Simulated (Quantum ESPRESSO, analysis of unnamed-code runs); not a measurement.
# AlP (F-43m):C_P (−1), modes by finite differences (Quantum ESPRESSO)

Aim: the highest vibrational modes at C_P in AlP (F-43m), charge −1, from forces under small displacements. Model: a cell of 64 host atoms with 1 P taken out and 1 C put in.

Method: Quantum ESPRESSO plane-wave DFT, LDA-PW92, JTH 2.0 LDA potentials; relaxation and finite-displacement force constants of a defect supercell, in Quantum ESPRESSO 7.5.

### Step 1. Set-up

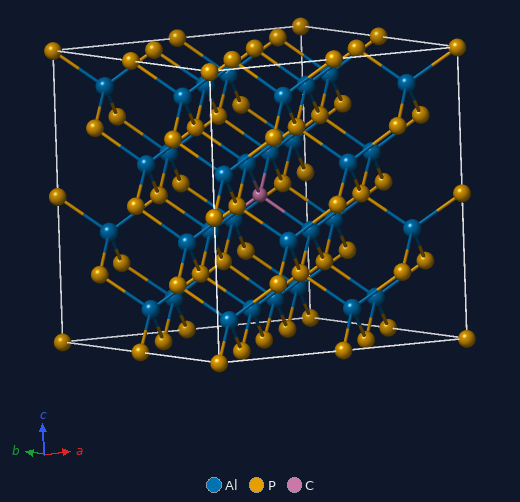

The starting structure, seen from a free direction (aluminium blue, phosphorus orange, carbon pink). Bonds to atoms that aren't drawn are left out. Some periodic images of atoms are drawn too.

The cell holds 64 atoms: 32 Al, 31 P and 1 C. Its edges and angles: a = 10.861 Å, b = 10.861 Å, c = 10.861 Å, α = 90.0°, β = 90.0°, γ = 90.0°. It derives from AlP. Nearest the centre at fractional (0.375, 0.375, 0.375): C8 at 0.02 Å, Al34 at 2.33 Å, Al19 at 2.35 Å, Al57 at 2.36 Å, Al12 at 2.36 Å, P53 at 3.81 Å, P7 at 3.83 Å, P21 at 3.84 Å. The cell carries charge −1.

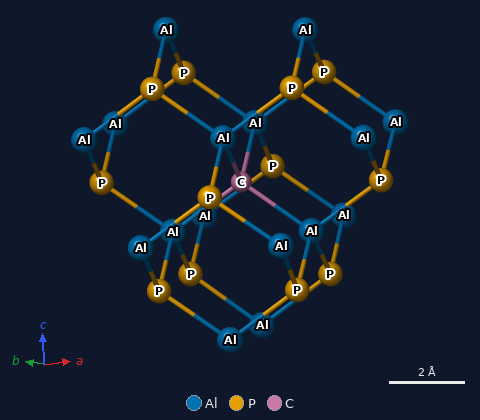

The atoms within 5 Å of the centre.

The host's cell was relaxed beforehand at this level; the supercell's shortest repeat is 10.9 Å, and it is sampled at the zone centre.

### Step 2. Relaxation

Harmonic modes want a structure without forces; the start is slightly displaced and has no symmetry.

pw.in

```
&CONTROL
  calculation = 'relax'
  prefix = 'pwscf'
  outdir = './tmp'
  pseudo_dir = './pseudo'
  tprnfor = .true.
  disk_io = 'low'
  nstep = 90
  forc_conv_thr = 0.00047
  etot_conv_thr = 0.0001
/
&SYSTEM
  ibrav = 0
  nat = 64
  ntyp = 3
  ecutwfc = 36
  ecutrho = 216
  nbnd = 136
  occupations = 'smearing'
  smearing = 'fd'
  degauss = 0.00073499
  tot_charge = -1
  nosym = .true.
/
&ELECTRONS
  conv_thr = 6d-08
  electron_maxstep = 100
  mixing_beta = 0.5
/
&IONS
  ion_dynamics = 'bfgs'
/
ATOMIC_SPECIES
Al    26.9815 Al.LDA_PW-JTH.UPF
P     30.9738 P.LDA_PW-JTH.UPF
C     12.0110 C.LDA_PW-JTH.UPF
CELL_PARAMETERS angstrom
  10.8608987328    0.0000000000    0.0000000000
   0.0000000000    0.0000000000  -10.8608987328
   0.0000000000   10.8608987328    0.0000000000
ATOMIC_POSITIONS crystal
Al     0.0000016990    0.0003786121    0.0004125978
Al    -0.0012299974    0.2513695642    0.2493720536
Al     0.2500830644    0.0006797870    0.2518509729
Al     0.2491430614    0.2495071029    0.0006765214
P      0.1251455877    0.1250403997    0.3737149295
P      0.1259602841    0.3756320137    0.1231435037
P      0.3723742190    0.1275436224    0.1232190179
C      0.3746753154    0.3746253565    0.3732495282
Al     0.0002164891    0.0034758998    0.4997418295
Al    -0.0007439894    0.2498435088    0.7499330153
Al     0.2478867277    0.0013514338    0.7493401744
Al     0.2488829139    0.2511152871    0.5014652083
P      0.1249550842    0.1258060112    0.8762214319
P      0.1248457283    0.3749119109    0.6251525622
P      0.3733080740    0.1231233274    0.6251051574
P      0.3728632367    0.3748351600    0.8761868944
Al    -0.0008859355    0.4989472422    0.0027627776
Al    -0.0016563393    0.7492035333    0.2501029145
Al     0.2497392728    0.5000918671    0.2509431682
Al     0.2509215364    0.7509331579    0.0019867452
P      0.1252805550    0.6248242294    0.3743601254
P      0.1233603642    0.8752709665    0.1241999259
P      0.3762412838    0.6268279258    0.1265816675
P      0.3739025185    0.8777517333    0.3758934391
Al    -0.0006396844    0.4982639351    0.4998656369
Al     0.0009521365    0.7505090406    0.7495480852
Al     0.2496544548    0.5005911458    0.7521041482
Al     0.2495805867    0.7501667962    0.5004869612
P      0.1247275305    0.6250159123    0.8734613606
P      0.1243873695    0.8740980187    0.6266105404
P      0.3749666552    0.6254693942    0.6259231018
P      0.3764530929    0.8741942899    0.8749925427
Al     0.4982171458    0.0023315807    0.0004788002
Al     0.4971890048    0.2512428911    0.2495794866
Al     0.7502265735    0.0011486939    0.2531002360
Al     0.7491382708    0.2493190988    0.0002836836
P      0.6247563654    0.1240298276    0.3747155894
P      0.6257180450    0.3751093574    0.1235723891
P      0.8750487347    0.1246411359    0.1235436500
P      0.8738150753    0.3747337984    0.3763425225
Al     0.5001233413    0.0001638122    0.4991837300
Al     0.4972409102    0.2494988815    0.7484374118
Al     0.7470602336    0.0024115359    0.7511692520
Al     0.7510451324    0.2489241345    0.4988322831
P      0.6251808569    0.1232747992    0.8728774755
P      0.6269911434    0.3753783061    0.6249091168
P      0.8747792075    0.1234827405    0.6236532160
P      0.8742502113    0.3760956226    0.8749293009
Al     0.4991353297    0.4982638601   -0.0017646677
Al     0.4997871895    0.7499815974    0.2513340355
Al     0.7490409585    0.5007737358    0.2495488146
Al     0.7500109923    0.7504142222   -0.0005182815
P      0.6230960489    0.6227155792    0.3738856641
P      0.6240729590    0.8745341182    0.1235441898
P      0.8769435853    0.6252879898    0.1229918453
P      0.8741270715    0.8739849919    0.3725678539
Al     0.4999676216    0.5010390183    0.5000986684
Al     0.5006281029    0.7501973638    0.7492551758
Al     0.7484693797    0.4981554954    0.7483204390
Al     0.7492996371    0.7500466680    0.5004028401
P      0.6243907338    0.6241297922    0.8742984545
P      0.6245830903    0.8749693098    0.6247908410
P      0.8766248770    0.6244715903    0.6259398545
P      0.8742216509    0.8736886031    0.8730913614
K_POINTS gamma
```

Run with:

```console
$ OMP_NUM_THREADS=1 mpirun -n 4 pw.x -in pw.in > pw.out
```

What it wrote:

```text
[shortened: banners, details of potentials and solvers, and blank lines are left out]
     file Al.LDA_PW-JTH.UPF: wavefunction(s)  3S 0S 3P 0P renormalized
     file P.LDA_PW-JTH.UPF: wavefunction(s)  0S 0P renormalized
     file C.LDA_PW-JTH.UPF: wavefunction(s)  0S 2P 0P renormalized
     gamma-point specific algorithms are used
     bravais-lattice index     =            0
     lattice parameter (alat)  =      20.5241  a.u.
     unit-cell volume          =    8645.5752 (a.u.)^3
     number of atoms/cell      =           64
     number of atomic types    =            3
     number of electrons       =       256.00
     number of Kohn-Sham states=          136
     kinetic-energy cutoff     =      36.0000  Ry
     charge density cutoff     =     216.0000  Ry
     scf convergence threshold =      6.0E-08
     mixing beta               =       0.5000
     number of iterations used =            8  plain     mixing
     energy convergence thresh.=      1.0E-04
     force convergence thresh. =      4.7E-04
     Exchange-correlation= SLA PW NOGX NOGC
                           (   1   4   0   0   0   0   0)
     nstep                     =           90
     crystal axes: (cart. coord. in units of alat)
               a(1) = (   1.000000   0.000000   0.000000 )
               a(2) = (   0.000000   0.000000  -1.000000 )
               a(3) = (   0.000000   1.000000   0.000000 )
     PseudoPot. # 1 for Al read from file:
     Al.LDA_PW-JTH.UPF
     Pseudo is Projector augmented-wave + core cor, Zval =  3.0
     Shape of augmentation charge: SINC**2
     PseudoPot. # 2 for P  read from file:
     P.LDA_PW-JTH.UPF
     Pseudo is Projector augmented-wave + core cor, Zval =  5.0
     Shape of augmentation charge: SINC**2
     PseudoPot. # 3 for C  read from file:
     C.LDA_PW-JTH.UPF
     Pseudo is Projector augmented-wave + core cor, Zval =  4.0
     Shape of augmentation charge: SINC**2
     atomic species   valence    mass     pseudopotential
     Al                3.00    26.98150     Al( 1.00)
     P                 5.00    30.97380     P ( 1.00)
     C                 4.00    12.01100     C ( 1.00)
     No symmetry found
     site n.     atom                  positions (alat units)
         1        Al     tau(   1) = (   0.0000017   0.0004126  -0.0003786  )
         2        Al     tau(   2) = (  -0.0012300   0.2493721  -0.2513696  )
         3        Al     tau(   3) = (   0.2500831   0.2518510  -0.0006798  )
         4        Al     tau(   4) = (   0.2491431   0.0006765  -0.2495071  )
[...]
number of k points=     1  Fermi-Dirac smearing, width (Ry)=  0.0007
                       cart. coord. in units 2pi/alat
        k(    1) = (   0.0000000   0.0000000   0.0000000), wk =   2.0000000
     Dense  grid:   231391 G-vectors     FFT dimensions: ( 100, 100, 100)
     Smooth grid:   125996 G-vectors     FFT dimensions: (  80,  80,  80)
     Check: negative core charge=   -0.000004
     starting charge     254.9299, renormalised to     256.0000
     Checking if some PAW data can be deallocated...
     Self-consistent Calculation
     iteration #  1     ecut=    36.00 Ry     beta= 0.50
     total energy              =   -2875.57217755 Ry
     estimated scf accuracy    <       3.92715771 Ry
     iteration #  2     ecut=    36.00 Ry     beta= 0.50
     total energy              =   -2874.10768457 Ry
     estimated scf accuracy    <       9.16027560 Ry
     iteration #  3     ecut=    36.00 Ry     beta= 0.50
     total energy              =   -2875.00343342 Ry
     estimated scf accuracy    <       2.15077338 Ry
[...]
estimated scf accuracy    <       0.00001201 Ry
[... 111 further cycles ...]
     iteration #  6     ecut=    36.00 Ry     beta= 0.50
     total energy              =   -2874.68520027 Ry
     estimated scf accuracy    <          2.7E-09 Ry
     iteration #  7     ecut=    36.00 Ry     beta= 0.50
     total energy              =   -2874.68520027 Ry
     estimated scf accuracy    <          1.5E-09 Ry
     iteration #  8     ecut=    36.00 Ry     beta= 0.50
     End of self-consistent calculation
          k = 0.0000 0.0000 0.0000 ( 15732 PWs)   bands (ev):
    -6.5984  -5.7228  -5.6889  -5.6888  -5.6886  -5.6794  -5.6793  -5.0267
    -5.0171  -5.0169  -5.0167  -4.9962  -4.9961  -4.9958  -4.9931  -4.9929
    -4.9706  -4.9703  -4.9701  -4.8509  -4.8201  -4.8197  -4.8193  -4.2076
    -4.1900  -4.1899  -4.1132  -4.0985  -4.0984  -4.0982  -4.0773  -4.0772
[...]
the Fermi energy is     5.9707 ev
!    total energy              =   -2874.68520027 Ry
     total all-electron energy =     -2874.685200 Ry
     estimated scf accuracy    <          1.9E-10 Ry
     smearing contrib. (-TS)   =      -0.00000000 Ry
     internal energy E=F+TS    =   -2874.68520027 Ry
     The total energy is F=E-TS. E is the sum of the following terms:
     one-electron contribution =     132.47697933 Ry
     hartree contribution      =      60.65715110 Ry
     xc contribution           =    -205.76333542 Ry
     ewald contribution        =    -555.94837485 Ry
     one-center paw contrib.   =   -2306.10762045 Ry
     convergence has been achieved in   8 iterations
     Forces acting on atoms (cartesian axes, Ry/au):
     atom    1 type  1   force =     0.00056175    0.00047039   -0.00060165
     atom    2 type  1   force =    -0.00014793    0.00017466    0.00023430
     atom    3 type  1   force =    -0.00000331    0.00005772    0.00033265
     atom    4 type  1   force =     0.00016420   -0.00017229    0.00008149
[...]
Total force =     0.002750     Total SCF correction =     0.000029
     Energy error            =      2.6E-05 Ry
     Gradient error          =      6.0E-04 Ry/Bohr
     number of scf cycles    =  14
     number of bfgs steps    =  13
     energy             old  =   -2874.6851738916 Ry
     energy             new  =   -2874.6852002740 Ry
     CASE: energy            _new < energy            _old
     new trust radius        =       0.0027296403 bohr
     new conv_thr            =       0.0000000006 Ry
ATOMIC_POSITIONS (crystal)
Al              -0.0004082051        0.0000184124        0.0001066548
Al               0.0014836027        0.2505082012        0.2497840446
Al               0.2496029928        0.0023829750        0.2501953352
Al               0.2494408289        0.2503334759        0.0019359655
[...]
Check: negative core charge=   -0.000003
     Self-consistent Calculation
     iteration #  1     ecut=    36.00 Ry     beta= 0.50
     total energy              =   -2874.68521086 Ry
     estimated scf accuracy    <       0.00000412 Ry
     iteration #  2     ecut=    36.00 Ry     beta= 0.50
     total energy              =   -2874.68521118 Ry
     estimated scf accuracy    <       0.00000503 Ry
     iteration #  3     ecut=    36.00 Ry     beta= 0.50
     total energy              =   -2874.68521207 Ry
     estimated scf accuracy    <       0.00000021 Ry
[...]
estimated scf accuracy    <       0.00000006 Ry
     iteration #  5     ecut=    36.00 Ry     beta= 0.50
     total energy              =   -2874.68521208 Ry
     estimated scf accuracy    <          8.0E-09 Ry
     iteration #  6     ecut=    36.00 Ry     beta= 0.50
     total energy              =   -2874.68521208 Ry
     estimated scf accuracy    <          1.1E-09 Ry
     iteration #  7     ecut=    36.00 Ry     beta= 0.50
     End of self-consistent calculation
          k = 0.0000 0.0000 0.0000 ( 15732 PWs)   bands (ev):
    -6.5984  -5.7217  -5.6889  -5.6888  -5.6886  -5.6801  -5.6800  -5.0244
    -5.0174  -5.0173  -5.0172  -4.9962  -4.9960  -4.9955  -4.9943  -4.9941
    -4.9708  -4.9705  -4.9704  -4.8523  -4.8194  -4.8191  -4.8186  -4.2069
    -4.1906  -4.1905  -4.1137  -4.0982  -4.0981  -4.0980  -4.0771  -4.0769
[...]
the Fermi energy is     5.9709 ev
!    total energy              =   -2874.68521208 Ry
     total all-electron energy =     -2874.685212 Ry
     estimated scf accuracy    <          3.9E-10 Ry
     smearing contrib. (-TS)   =      -0.00000000 Ry
     internal energy E=F+TS    =   -2874.68521208 Ry
     The total energy is F=E-TS. E is the sum of the following terms:
     one-electron contribution =     132.46570853 Ry
     hartree contribution      =      60.66287863 Ry
     xc contribution           =    -205.76360279 Ry
     ewald contribution        =    -555.94258218 Ry
     one-center paw contrib.   =   -2306.10761428 Ry
     convergence has been achieved in   7 iterations
     Forces acting on atoms (cartesian axes, Ry/au):
     atom    1 type  1   force =     0.00031082    0.00017112   -0.00030067
     atom    2 type  1   force =    -0.00004037    0.00014001    0.00018035
     atom    3 type  1   force =     0.00000185   -0.00002283    0.00027946
     atom    4 type  1   force =     0.00017287   -0.00013264    0.00004246
[...]
Total force =     0.001992     Total SCF correction =     0.000041
     Energy error            =      1.2E-05 Ry
     Gradient error          =      3.8E-04 Ry/Bohr
     bfgs converged in  15 scf cycles and  14 bfgs steps
     (criteria: energy <  1.0E-04 Ry, force <  4.7E-04 Ry/Bohr)
     End of BFGS Geometry Optimization
     Final energy             =   -2874.6852120822 Ry
Begin final coordinates
ATOMIC_POSITIONS (crystal)
Al              -0.0004082051        0.0000184124        0.0001066548
Al               0.0014836027        0.2505082012        0.2497840446
Al               0.2496029928        0.0023829750        0.2501953352
Al               0.2494408289        0.2503334759        0.0019359655
[...]
End final coordinates
   JOB DONE.
```

It took 4.1 min on 4 MPI ranks of Arm Neoverse V1, shared host; peak memory 0.72 GiB; 17 min of CPU time.

(Part 1 of 2 ends here.)

[Logs are printed without paths, hosts, clocks, repeated set-up lines and the standing remarks that a program may print on its own settings, such as how far it seeks lower states.]

[Hosts, paths, dates, database ids (printed as entryN), source tags and the programs' standing remarks are cut or masked in the printed files.]
